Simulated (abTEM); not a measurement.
# Simulated microscope pictures of AlRu along [001]

AlRu (space group Pm3̄m, No. 221), with a = 3.006 Å. Multislice simulation (abTEM) with 200 keV electrons focused to a probe of 18 mrad half-angle, through 36 Å of crystal along [001], averaged over 2 snapshots of vibrating atoms. The potential is that of free atoms plus the change by bonding from a PBE density from GPAW (a 450 eV cutoff and 8 × 8 × 8 k-points). The annular bright-field detector collects from 9 to 18 mrad. Symbols in the lower left quarter mark the atom columns.

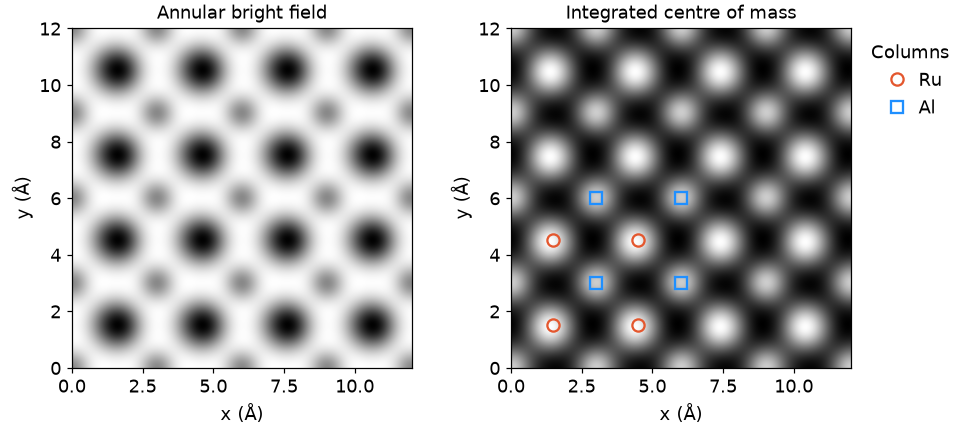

In the annular bright field atoms are dark: the Ru column lies about 35 % under the open gap and Al about 17 %. The integrated centre-of-mass signal is built from the deflection of the beam and is bright on the atoms; here the Ru column is the brightest and Al the faintest of the columns.

Whether AlRu takes this structure at room conditions isn't tested here.

The run (abTEM, STEM image, AlRu) took 8.3 s on 1 thread of Arm Neoverse V1, shared host.
